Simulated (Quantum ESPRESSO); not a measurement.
**NaMgBr3 (invented, perovskite type): band edges, effective masses and transport**

How do electrons and holes move in NaMgBr3 (invented, perovskite type)? Find the band edges, their curvature and the transport coefficients against doping.

Program: Quantum ESPRESSO 7.5. Level of theory: DFT PBE, scalar-relativistic, plane waves, GBRV ultrasoft pseudopotentials. Results are calculated unless marked as measured.

**1. The structure**

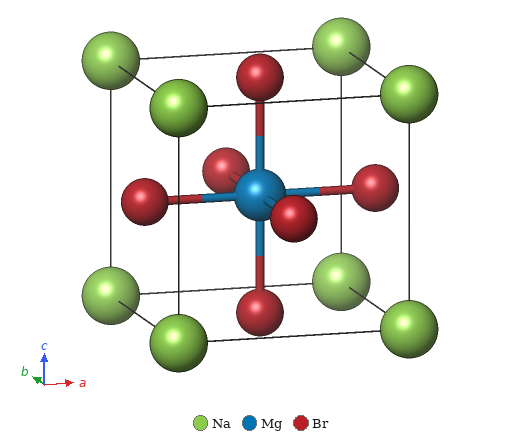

Start, viewed slightly off an axis; sodium green, magnesium blue, bromine red. Some periodic images of atoms are drawn too.

Coordinates:

```cif
data_structure
_symmetry_space_group_name_H-M 'P 1'
_symmetry_Int_Tables_number 1
_cell_length_a 5.3600
_cell_length_b 5.3600
_cell_length_c 5.3600
_cell_angle_alpha 90.000
_cell_angle_beta 90.000
_cell_angle_gamma 90.000
_cell_volume 153.99
loop_
_atom_site_label
_atom_site_type_symbol
_atom_site_fract_x
_atom_site_fract_y
_atom_site_fract_z
_atom_site_occupancy
Na1 Na 0.00000 0.00000 0.00000 1
Mg2 Mg 0.50000 0.50000 0.50000 1
Br3 Br 0.50000 0.50000 0.00000 1
Br4 Br 0.50000 0.00000 0.50000 1
Br5 Br 0.00000 0.50000 0.50000 1
```

**2. A first look on a coarse mesh**

A coarse mesh with broad smearing shows cheaply whether there is a gap and how far the cell is from rest. The later settings follow from it.

The input, probe.in:

```
&control
   calculation = 'scf'
   prefix = 'x'
   outdir = './tmp'
   pseudo_dir = './pseudo'
   tprnfor = .true.
   tstress = .true.
   verbosity = 'high'
/
&system
   ibrav = 0
   nat = 5
   ntyp = 3
   ecutwfc = 45.0
   ecutrho = 270.0
   occupations = 'smearing'
   smearing = 'gaussian'
   degauss = 0.01
/
&electrons
   conv_thr = 1.0d-07
   mixing_beta = 0.7
   electron_maxstep = 100
/
ATOMIC_SPECIES
 Na     22.9898  Na.upf
 Mg     24.3050  Mg.upf
 Br     79.9040  Br.upf
CELL_PARAMETERS angstrom
     5.360000000    0.000000000    0.000000000
     0.000000000    5.360000000    0.000000000
     0.000000000    0.000000000    5.360000000
ATOMIC_POSITIONS crystal
 Na     0.000000000   0.000000000   0.000000000
 Mg     0.500000000   0.500000000   0.500000000
 Br     0.500000000   0.500000000   0.000000000
 Br     0.500000000   0.000000000   0.500000000
 Br     0.000000000   0.500000000   0.500000000
K_POINTS automatic
 4 4 4 0 0 0
```

Launch:

```bash
$ OMP_NUM_THREADS=1 mpirun -n 4 pw.x -nk 4 -in probe.in > probe.out
```

The program printed:

```text
Program PWSCF v.7.5

     This program is part of the open-source Quantum ESPRESSO suite
     for quantum simulation of materials; please cite
         "P. Giannozzi et al., J. Phys.:Condens. Matter 21 395502 (2009);
         "P. Giannozzi et al., J. Phys.:Condens. Matter 29 465901 (2017);
         "P. Giannozzi et al., J. Chem. Phys. 152 154105 (2020);
     in publications or presentations arising from this work. More details at

     Message from routine setup:
     using ibrav=0 with symmetry is DISCOURAGED, use correct ibrav instead

     G-vector sticks info
     --------------------
     sticks:   dense  smooth     PW     G-vecs:    dense   smooth      PW
     Sum        2217    1473    429                78013    42379    6667

     Using Slab Decomposition

     bravais-lattice index     =            0
     lattice parameter (alat)  =      10.1289  a.u.
     unit-cell volume          =    1039.1805 (a.u.)^3
     number of atoms/cell      =            5
     number of atomic types    =            3
     number of electrons       =        40.00
     number of Kohn-Sham states=           24
     kinetic-energy cutoff     =      45.0000  Ry
     charge density cutoff     =     270.0000  Ry
     scf convergence threshold =      1.0E-07
     mixing beta               =       0.7000
     number of iterations used =            8  plain     mixing
     Exchange-correlation=  SLA  PW   PBX  PBC
                           (   1   4   3   4   0   0   0)

     celldm(1)=  10.128932  celldm(2)=   0.000000  celldm(3)=   0.000000
     celldm(4)=   0.000000  celldm(5)=   0.000000  celldm(6)=   0.000000

     crystal axes: (cart. coord. in units of alat)
               a(1) = (   1.000000   0.000000   0.000000 )
               a(2) = (   0.000000   1.000000   0.000000 )
               a(3) = (   0.000000   0.000000   1.000000 )

     reciprocal axes: (cart. coord. in units 2 pi/alat)
               b(1) = (  1.000000  0.000000  0.000000 )
               b(2) = (  0.000000  1.000000  0.000000 )
               b(3) = (  0.000000  0.000000  1.000000 )

     PseudoPot. # 1 for Na read from file:
     ./pseudo/Na.upf
     Pseudo is Ultrasoft, Zval =  9.0
     Using radial grid of  819 points,  5 beta functions with:
                l(1) =   0
                l(2) =   0
                l(3) =   1
                l(4) =   1
                l(5) =   2
     Q(r) pseudized with  8 coefficients,  rinner =    1.250   1.250   1.250
                                                       1.250   1.250

     PseudoPot. # 2 for Mg read from file:
     ./pseudo/Mg.upf
     Pseudo is Ultrasoft, Zval = 10.0
     Using radial grid of  821 points,  7 beta functions with:
                l(1) =   0
                l(2) =   0
                l(3) =   0
                l(4) =   1
                l(5) =   1
                l(6) =   2
                l(7) =   2
     Q(r) pseudized with  8 coefficients,  rinner =    1.200   1.200   1.200
                                                       1.200   1.200

     PseudoPot. # 3 for Br read from file:
     ./pseudo/Br.upf
     Pseudo is Ultrasoft + core correction, Zval =  7.0
     Using radial grid of  879 points,  6 beta functions with:
                l(1) =   0
                l(2) =   0
                l(3) =   1
                l(4) =   1
                l(5) =   2
                l(6) =   2
     Q(r) pseudized with  8 coefficients,  rinner =    1.100   1.100   1.100
                                                       1.100   1.100

     atomic species   valence    mass     pseudopotential
     Na                9.00    22.98980     Na( 1.00)
     Mg               10.00    24.30500     Mg( 1.00)
     Br                7.00    79.90400     Br( 1.00)

     48 Sym. Ops., with inversion, found

                                    s                        frac. trans.

      isym =  1     identity

 cryst.   s( 1) = (     1          0          0      )
                  (     0          1          0      )
                  (     0          0          1      )

 cart.    s( 1) = (  1.0000000  0.0000000  0.0000000 )
                  (  0.0000000  1.0000000  0.0000000 )
                  (  0.0000000  0.0000000  1.0000000 )

      isym =  2     180 deg rotation - cart. axis [0,0,1]

 cryst.   s( 2) = (    -1          0          0      )
                  (     0         -1          0      )
                  (     0          0          1      )

 cart.    s( 2) = ( -1.0000000  0.0000000  0.0000000 )
                  (  0.0000000 -1.0000000  0.0000000 )
                  (  0.0000000  0.0000000  1.0000000 )

      isym =  3     180 deg rotation - cart. axis [0,1,0]

 cryst.   s( 3) = (    -1          0          0      )
                  (     0          1          0      )
                  (     0          0         -1      )

 cart.    s( 3) = ( -1.0000000  0.0000000  0.0000000 )
                  (  0.0000000  1.0000000  0.0000000 )
                  (  0.0000000  0.0000000 -1.0000000 )

      isym =  4     180 deg rotation - cart. axis [1,0,0]

 cryst.   s( 4) = (     1          0          0      )
                  (     0         -1          0      )
                  (     0          0         -1      )

 cart.    s( 4) = (  1.0000000  0.0000000  0.0000000 )
                  (  0.0000000 -1.0000000  0.0000000 )
                  (  0.0000000  0.0000000 -1.0000000 )

      isym =  5     180 deg rotation - cart. axis [1,1,0]

 cryst.   s( 5) = (     0          1          0      )
[...]
cart.    s( 5) = (  0.0000000  1.0000000  0.0000000 )
[...]
isym =  6     180 deg rotation - cart. axis [1,-1,0]

 cryst.   s( 6) = (     0         -1          0      )
[...]
cart.    s( 6) = (  0.0000000 -1.0000000  0.0000000 )
[...]
isym =  7      90 deg rotation - cart. axis [0,0,-1]

 cryst.   s( 7) = (     0         -1          0      )
[...]
cart.    s( 7) = (  0.0000000  1.0000000  0.0000000 )
[...]
isym =  8      90 deg rotation - cart. axis [0,0,1]

 cryst.   s( 8) = (     0          1          0      )
[...]
cart.    s( 8) = (  0.0000000 -1.0000000  0.0000000 )
[...]
isym =  9     180 deg rotation - cart. axis [1,0,1]

 cryst.   s( 9) = (     0          0          1      )
[...]
cart.    s( 9) = (  0.0000000  0.0000000  1.0000000 )
[...]
isym = 10     180 deg rotation - cart. axis [-1,0,1]

 cryst.   s(10) = (     0          0         -1      )
[...]
-73.4586 -49.9994 -40.2205 -40.2205 -40.2205 -21.8984 -21.8983 -21.8983
   -11.9777 -11.4502 -11.3584  -1.2533  -1.2254  -1.2254   0.4940   0.7068
     0.7068   0.7849   1.0622   1.0622   5.2412   5.5058   8.3335   8.9348

     occupation numbers
     1.0000   1.0000   1.0000   1.0000   1.0000   1.0000   1.0000   1.0000
     1.0000   1.0000   1.0000   1.0000   1.0000   1.0000   1.0000   1.0000
     1.0000   1.0000   1.0000   1.0000   0.0000   0.0000   0.0000   0.0000

          k = 0.0000 0.0000-0.5000 (  5294 PWs)   bands (ev):

   -73.4586 -49.9994 -40.2205 -40.2205 -40.2205 -21.8985 -21.8983 -21.8983
   -11.8428 -11.5896 -11.3557  -1.0721  -1.0721  -1.0678  -0.0991   0.4459
     0.4459   0.6881   1.0495   1.0495   6.4893   6.6259   7.2106   9.5551

     occupation numbers
     1.0000   1.0000   1.0000   1.0000   1.0000   1.0000   1.0000   1.0000
[...]
k = 0.0000 0.2500 0.2500 (  5287 PWs)   bands (ev):

[...]
occupation numbers
[...]
k = 0.0000 0.2500-0.5000 (  5320 PWs)   bands (ev):

[...]
occupation numbers
[...]
k = 0.0000-0.5000-0.5000 (  5280 PWs)   bands (ev):

[...]
occupation numbers
[...]
k = 0.2500 0.2500 0.2500 (  5286 PWs)   bands (ev):

[...]
occupation numbers
[...]
k = 0.2500 0.2500-0.5000 (  5302 PWs)   bands (ev):

[...]
occupation numbers
[...]
k = 0.2500-0.5000-0.5000 (  5292 PWs)   bands (ev):

[...]
occupation numbers
[...]
1.0000   1.0000   1.0000   1.0000   1.0000   1.0000   1.0000   1.0000
     1.0000   1.0000   1.0000   1.0000   0.0000   0.0000   0.0000   0.0000

          k =-0.5000-0.5000-0.5000 (  5400 PWs)   bands (ev):

   -73.4586 -49.9994 -40.2206 -40.2206 -40.2206 -21.8985 -21.8985 -21.8985
   -11.5722 -11.5722 -11.5722  -3.0032  -0.6335  -0.6335  -0.6335   0.5609
     0.5609   1.6451   1.6451   1.6451   5.5530   7.4494   7.4494   7.4494

     occupation numbers
     1.0000   1.0000   1.0000   1.0000   1.0000   1.0000   1.0000   1.0000
     1.0000   1.0000   1.0000   1.0000   1.0000   1.0000   1.0000   1.0000
     1.0000   1.0000   1.0000   1.0000   0.0000   0.0000   0.0000   0.0000

     the Fermi energy is     2.8780 ev

!    total energy              =    -361.71427019 Ry
     estimated scf accuracy    <          3.0E-09 Ry
     smearing contrib. (-TS)   =      -0.00000000 Ry
     internal energy E=F+TS    =    -361.71427019 Ry

     The total energy is F=E-TS. E is the sum of the following terms:
     one-electron contribution =    -219.85647388 Ry
     hartree contribution      =     116.67874940 Ry
     xc contribution           =    -109.78166405 Ry
     ewald contribution        =    -148.75488166 Ry

     convergence has been achieved in   7 iterations

     Forces acting on atoms (cartesian axes, Ry/au):

     atom    1 type  1   force =     0.00000000    0.00000000    0.00000000
     atom    2 type  2   force =     0.00000000    0.00000000    0.00000000
     atom    3 type  3   force =     0.00000000    0.00000000    0.00000000
     atom    4 type  3   force =     0.00000000    0.00000000    0.00000000
     atom    5 type  3   force =     0.00000000    0.00000000    0.00000000
     The non-local contrib.  to forces
     atom    1 type  1   force =     0.00000000    0.00000000    0.00000000
     atom    2 type  2   force =     0.00000000    0.00000000    0.00000000
     atom    3 type  3   force =     0.00000000    0.00000000    0.00000000
     atom    4 type  3   force =     0.00000000    0.00000000    0.00000000
     atom    5 type  3   force =     0.00000000    0.00000000    0.00000000
     The ionic contribution  to forces
     atom    1 type  1   force =    -0.00000000   -0.00000000   -0.00000000
     atom    2 type  2   force =     0.00000000    0.00000000    0.00000000
     atom    3 type  3   force =     0.00000000    0.00000000   -0.00000000
     atom    4 type  3   force =     0.00000000   -0.00000000    0.00000000
     atom    5 type  3   force =    -0.00000000    0.00000000    0.00000000
     The local contribution  to forces
     atom    1 type  1   force =     0.00000000    0.00000000    0.00000000
[...]
The core correction contribution to forces
[...]
The Hubbard contrib.    to forces
[...]
atom    3 type  3   force =     0.00000000    0.00000000    0.00000000
     atom    4 type  3   force =     0.00000000    0.00000000    0.00000000
     atom    5 type  3   force =     0.00000000    0.00000000    0.00000000
     The SCF correction term to forces
     atom    1 type  1   force =    -0.00000000   -0.00000000    0.00000000
     atom    2 type  2   force =     0.00000000   -0.00000000    0.00000000
     atom    3 type  3   force =    -0.00000000    0.00000000    0.00000000
     atom    4 type  3   force =    -0.00000000   -0.00000000    0.00000000
     atom    5 type  3   force =     0.00000000   -0.00000000    0.00000000

     Total force =     0.000000     Total SCF correction =     0.000000

     Computing stress (Cartesian axis) and pressure

          total   stress  (Ry/bohr**3)                   (kbar)     P=       -6.79
  -0.00004615   0.00000000   0.00000000           -6.79        0.00        0.00
   0.00000000  -0.00004615   0.00000000            0.00       -6.79        0.00
   0.00000000   0.00000000  -0.00004615            0.00        0.00       -6.79

     kinetic stress (kbar)   5598.57      0.00      0.00
                                0.00   5598.57      0.00
                                0.00      0.00   5598.57

     local   stress (kbar)   4950.28      0.00     -0.00
                                0.00   4950.28     -0.00
                               -0.00     -0.00   4950.28

     nonloc. stress (kbar)  -6539.19      0.00      0.00
                                0.00  -6539.19      0.00
                                0.00      0.00  -6539.19

     hartree stress (kbar)   5505.63     -0.00     -0.00
                               -0.00   5505.63      0.00
                               -0.00      0.00   5505.63

     exc-cor stress (kbar)   6224.46     -0.00     -0.00
                               -0.00   6224.46      0.00
                               -0.00      0.00   6224.46

     corecor stress (kbar)  -8727.35      0.00     -0.00
                                0.00  -8727.35      0.00
                               -0.00      0.00  -8727.35

     ewald   stress (kbar)  -7019.18     -0.00      0.00
                               -0.00  -7019.18      0.00
                                0.00      0.00  -7019.18

     hubbard stress (kbar)      0.00      0.00      0.00
                                0.00      0.00      0.00
                                0.00      0.00      0.00

     DFT-D   stress (kbar)      0.00      0.00      0.00
[...]
XDM     stress (kbar)      0.00      0.00      0.00
[...]
dft-nl  stress (kbar)      0.00      0.00      0.00
                                0.00      0.00      0.00
                                0.00      0.00      0.00

     TS-vdW  stress (kbar)      0.00      0.00      0.00
                                0.00      0.00      0.00
                                0.00      0.00      0.00

     MDB     stress (kbar)      0.00      0.00      0.00
                                0.00      0.00      0.00
                                0.00      0.00      0.00

     3D-RISM stress (kbar)      0.00      0.00      0.00
                                0.00      0.00      0.00
                                0.00      0.00      0.00

     Writing all to output data dir ./tmp/x.save/ :
     XML data file, charge density, pseudopotentials, collected wavefunctions

   JOB DONE.
```

Wall time 10 s (4 MPI ranks of Intel Xeon Platinum 8488C (Sapphire Rapids), shared host); peak memory 0.19 GiB.

A gap read on the k-mesh alone can miss the band edges.

This step gave:

```
free energy                  : -4921.3734 eV
energy per atom              : -984.2747 eV
volume per atom              : 30.80 Å³
pressure                     : -0.6790 GPa
gap on the ground-state mesh : 2.637 eV
```

The cell starts near rest (-0.7 GPa), and the mesh shows a gap of 2.64 eV.

[end of part 1 of 5]

[Launcher and loader lines and one remark on files are left out of these logs.]

[Logs are printed without paths, hosts, clocks, repeated set-up lines and the standing remarks that a program may print on its own settings, such as how far it seeks lower states.]

[Hosts, paths, dates, database ids (printed as entryN), source tags and the programs' standing remarks are cut or masked in the printed files.]
